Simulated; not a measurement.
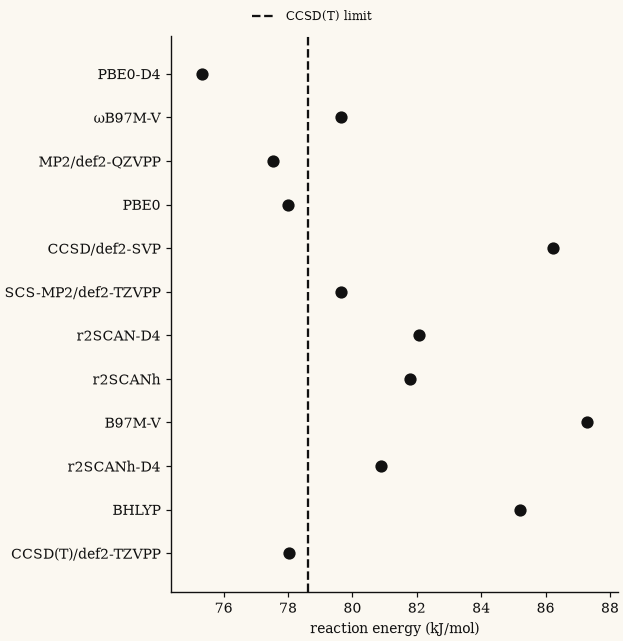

Electronic reaction energy of AlBrClF ([F][Al]([Cl])[Br]) + NH₃ (N) → AlNH₂BrCl ([NH2][Al]([Cl])[Br]) + HF (F) (SMILES in brackets) at several levels (functionals in def2-TZVPP unless a basis is named), isolated molecules at PBE0-D4 triple-zeta geometries, minima by their frequencies, no zero-point or thermal terms. The line is frozen-core CCSD(T) at the basis limit (MP2 extrapolated from triple and quadruple zeta, plus CCSD(T) less MP2 in a smaller set). No dispersion term is added to PBE0, r2SCANh and BHLYP. The distance of MP2/def2-QZVPP, CCSD/def2-SVP, SCS-MP2/def2-TZVPP and CCSD(T)/def2-TZVPP to the limit includes basis error.

What do zero-point energy and temperature add?

Answer. Zero-point change −4.4 kJ/mol; at 298.15 K and 1 bar the CCSD(T) limit plus thermal terms gives an enthalpy of reaction of 75.1 and a free energy of 77.1 kJ/mol (harmonic PBE0-D4 modes, ideal gas).

Give the values.

Answer.
| level | kJ/mol | less CCSD(T) limit |
| --- | --- | --- |
| PBE0-D4 | 75.3 | −3.3 |
| ωB97M-V | 79.6 | 1.0 |
| MP2/def2-QZVPP | 77.5 | −1.1 |
| PBE0 | 78.0 | −0.6 |
| CCSD/def2-SVP | 86.2 | 7.6 |
| SCS-MP2/def2-TZVPP | 79.6 | 1.0 |
| r2SCAN-D4 | 82.1 | 3.5 |
| r2SCANh | 81.8 | 3.2 |
| B97M-V | 87.3 | 8.7 |
| r2SCANh-D4 | 80.9 | 2.3 |
| BHLYP | 85.2 | 6.6 |
| CCSD(T)/def2-TZVPP | 78.0 | −0.6 |
| CCSD(T) limit | 78.6 | 0.0 |

Caveats: no scalar relativity up to krypton; outer-core shells are correlated without core-valence functions, which makes the correlated values less sure.
